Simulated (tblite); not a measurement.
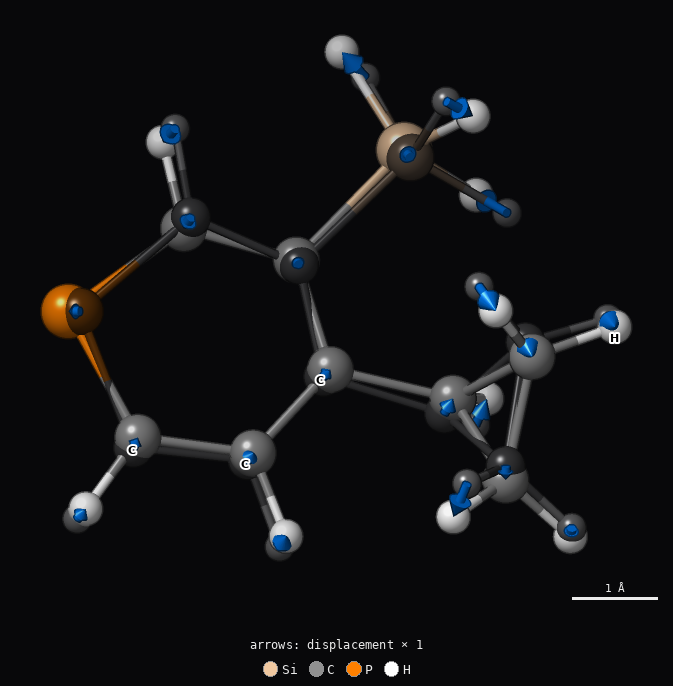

This is a relaxation of C8H11PSi. The starting structure is drawn faded, the final one solid; blue arrows show the displacements, at their true length. The two geometries are superimposed by the best rigid fit.

Style: ball-and-stick. Shown at a tilt.

These are results of GFN2-xTB geometry optimisation, gas phase in tblite, not measurements. 

> Atoms of which element are displaced furthest, and by how much?

Hydrogen: up to 0.74 Å, against 0.38 Å for carbon.

> What happened in the run?

Over 109 geometry steps the energy falls by 0.817 eV. An H atom moves most after the best rigid fit: 0.74 Å. Largest moves by element: H 0.74 Å, C 0.38 Å, Si 0.23 Å, P 0.18 Å. Near-neighbour distances that change, for instance: C–H 1.128 → 1.079 Å, C–C 1.367 → 1.401 Å, C–C 1.535 → 1.505 Å, C–H 1.109 → 1.080 Å. Among the angles between lasting bonds that change: C–C–P 116.2° → 127.5°, C–P–C 109.9° → 99.3°, P–C–C 116.1° → 125.0°. Among other motions, torsion angles change about C–Si by about 30°, C–C by about 20°. The run took 0.9 s on 1 thread of Arm Neoverse V2, on a shared host.
